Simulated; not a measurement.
# TaClF4: one change and its effect

System: TaClF4, SMILES [F][Ta]([F])([F])([F])[Cl].
Method of the first run: RKS wB97M-V/def2-SVP.

The geometry comes from this level: PBE0-D4/def2-TZVP. Text and figures count atoms from 1; the logs count them from 0 in places.

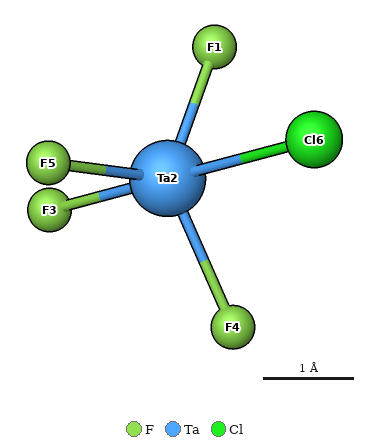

Figure 1. The structure (ball-and-stick view, seen at a tilt; atoms are numbered from 1 in the order of the input). Sticks mark near contacts.

## The input, the first run
```yaml
crystal:
  periodic: [false, false, false]
  atoms:
    - {symbol: F, position_ang: [-1.518968, -0.020448, -1.047808]}
    - {symbol: Ta, position_ang: [-0.021362, -0.043241, 0.029320]}
    - {symbol: F, position_ang: [-0.955687, -1.124002, 1.242645]}
    - {symbol: F, position_ang: [1.228615, -1.388342, -0.149531]}
    - {symbol: F, position_ang: [0.174393, 1.222533, 1.356619]}
    - {symbol: Cl, position_ang: [1.135108, 1.289300, -1.477544]}
basis:
  gaussian: {orbitals: def2-SVP}
hamiltonian: {xc: {name: wB97M-V}}
output: {orbitals: {seedname: orbitals}}
```

Hardware: 4 CPU threads, shared host.

## Output (the first run)
```
Functional definition: wB97M-V
  parameter omega = 0.3/bohr
  parameter cx = 0.15
  parameter cx01 = 1.007
  parameter cx10 = 0.259
  parameter css00 = 0.443
  parameter css04 = -1.437
  parameter css10 = -4.535
  parameter css20 = -3.390
  parameter css43 = 4.278
  parameter cos00 = 1.000
  parameter cos10 = 1.358
  parameter cos20 = 2.924
  parameter cos21 = -8.812
  parameter cos60 = -1.390
  parameter cos61 = 9.142
  parameter b = 6.0
  parameter c = 0.01
  gx(w, u) = 1 - cx + cx01*u + cx10*w
  gss(w, u) = css00 + css04*u^4 + css10*w + css20*w^2 + css43*w^4*u^3
  gos(w, u) = cos00 + cos10*w + (cos20 + cos21*u)*w^2 + (cos60 + cos61*u)*w^6
  exchange = spin_sum(e_x_unif_sr(omega)*gx(b97_w, b97_u_x)) + cx*exact_x_sr(omega) + exact_x_lr(omega)
  correlation = spin_sum(e_c_pw_mod_same_spin*gss(b97_w, b97_u_same))
      + integral(e_c_pw_mod_opposite_spin*gos(b97_w_opposite, b97_u_opposite)) + vv10(b, c)
979 factors; integrals over basis functions are off by at most 5.6e-4 eV
197 factors; integrals over basis functions are off by at most 2.1e-5 eV
mean field evaluation 1: about -24924.1303 eV, gradient 6.7e1 eV
mean field evaluation 2: about -24911.7146 eV, gradient 1.2e2 eV
mean field evaluation 4: about -24932.6676 eV, gradient 1.8e0 eV
mean field evaluation 8: about -24932.7629 eV, gradient 1.5e-1 eV
mean field evaluation 16: about -24932.7630 eV, gradient 6.9e-5 eV
mean field -24932.76296535 eV, -916.2621389427 hartree, gradient 6.8e-5 eV, S^2 0.000000; 0 other end points of the search recorded, 0 dependent functions left out
reference -24932.76304152 eV, -916.2621417422 hartree; 33, 33 occupied and 73, 73 virtual orbitals, 979 factors
Total energy: -24932.76304152 eV, -916.2621417422 hartree
```

For the second run the input was changed thus:
```diff
-  gaussian: {orbitals: def2-SVP}
+  gaussian: {orbitals: "def2-QZVPP.json"}
```

What does this change do to the results?

The total energy of the second run is 449.4 kcal/mol lower, which measures the change of settings and not a stability. The HOMO goes from −12.15 to −12.22 eV. The LUMO goes from −0.82 to −0.72 eV. The basis functions go from 106 to 379.

## Output (the second run)
```
Functional definition: wB97M-V
  parameter omega = 0.3/bohr
  parameter cx = 0.15
  parameter cx01 = 1.007
  parameter cx10 = 0.259
  parameter css00 = 0.443
  parameter css04 = -1.437
  parameter css10 = -4.535
  parameter css20 = -3.390
  parameter css43 = 4.278
  parameter cos00 = 1.000
  parameter cos10 = 1.358
  parameter cos20 = 2.924
  parameter cos21 = -8.812
  parameter cos60 = -1.390
  parameter cos61 = 9.142
  parameter b = 6.0
  parameter c = 0.01
  gx(w, u) = 1 - cx + cx01*u + cx10*w
  gss(w, u) = css00 + css04*u^4 + css10*w + css20*w^2 + css43*w^4*u^3
  gos(w, u) = cos00 + cos10*w + (cos20 + cos21*u)*w^2 + (cos60 + cos61*u)*w^6
  exchange = spin_sum(e_x_unif_sr(omega)*gx(b97_w, b97_u_x)) + cx*exact_x_sr(omega) + exact_x_lr(omega)
  correlation = spin_sum(e_c_pw_mod_same_spin*gss(b97_w, b97_u_same))
      + integral(e_c_pw_mod_opposite_spin*gos(b97_w_opposite, b97_u_opposite)) + vv10(b, c)
1511 factors; their error is unknown
247 factors; integrals over basis functions are off by at most 4.6e-5 eV
mean field evaluation 1: about -24943.3424 eV, gradient 7.4e1 eV
mean field evaluation 2: about -24929.2757 eV, gradient 1.3e2 eV
mean field evaluation 4: about -24952.2251 eV, gradient 2.1e0 eV
mean field evaluation 8: about -24952.2502 eV, gradient 2.3e-1 eV
mean field evaluation 16: about -24952.2502 eV, gradient 3.5e-5 eV
mean field -24952.25022899 eV, -916.9782826727 hartree, gradient 3.5e-5 eV, S^2 0.000000; 0 other end points of the search recorded, 0 dependent functions left out
reference -24952.25028162 eV, -916.9782846067 hartree; 33, 33 occupied and 346, 346 virtual orbitals, 1511 factors
Total energy: -24952.25028162 eV, -916.9782846067 hartree
```

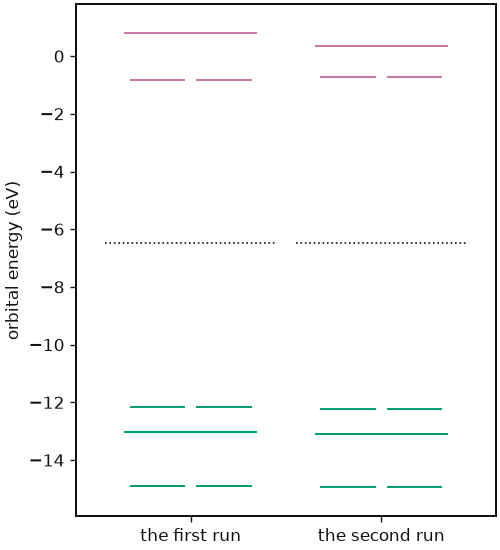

Figure 2. The five highest filled and three lowest empty orbital energies of the two runs; the dotted lines part filled from empty levels. The HOMO–LUMO gap is 11.33 eV in the first run and 11.51 eV in the second run.

## The two runs side by side

| quantity | the first run | the second run |
| --- | --- | --- |
| outcome | converged | converged |
| total energy (hartree) | −916.262142 | −916.978285 |
| HOMO (eV) | −12.15 | −12.22 |
| LUMO (eV) | −0.82 | −0.72 |
| basis functions | 106 | 379 |
| wall time (shared host) | 3.1 s | 8.5 s |
